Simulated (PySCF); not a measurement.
```xyz
11
charge 0, multiplicity 1
Si   -1.9551   -0.0061   -0.4876
C    -0.0689   -0.1482   -0.0731
C     0.5245   -0.7600    0.9654
S     2.2808   -0.3563    1.0609
C     2.3427    0.5866   -0.3724
P     0.8653    0.8630   -1.2036
H    -3.1258    0.6520    0.1640
H    -2.6263   -1.3594   -0.4443
H    -2.1329    0.6432   -1.8342
H    -0.0306   -0.9186    1.8397
H     3.3039    1.2189   -0.6044
```

Geometry: a frame of a GFN2-xTB molecular-dynamics simulation, not a minimum.

Work out the structure from the coordinates.

The molecule is C3H5PSSi. As SMILES it reads `[SiH3]c1cscp1`. Independent rings (smallest set): 1 of 5 members, 1 of them aromatic. Among its groups: Si–H bond. Coordination, clear cases only: 2 C trigonal planar; 1 S bent; 1 P bent.

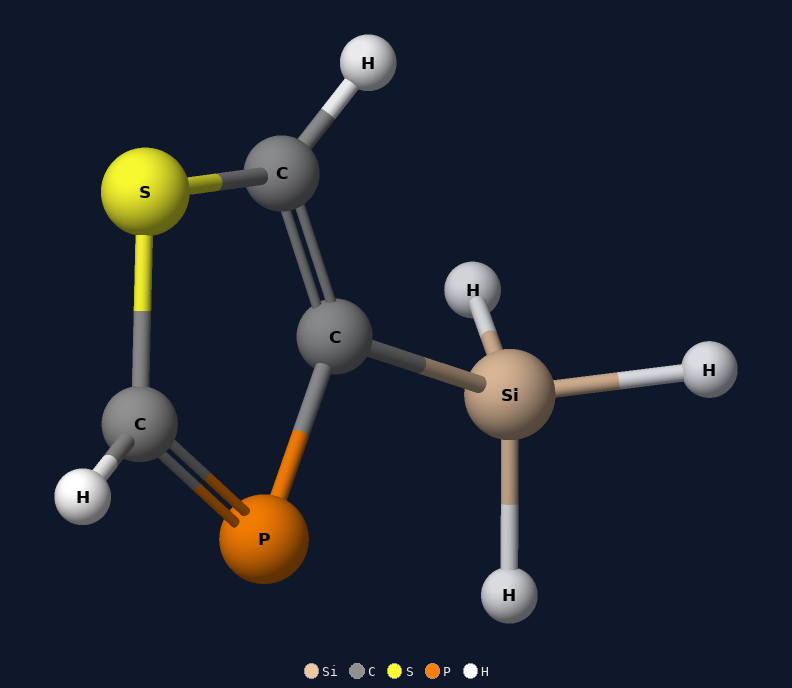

The PBE0/pcSseg-1 NMR shielding run behind this (11 atoms in its input) took 48 s on one thread (processor not recorded).
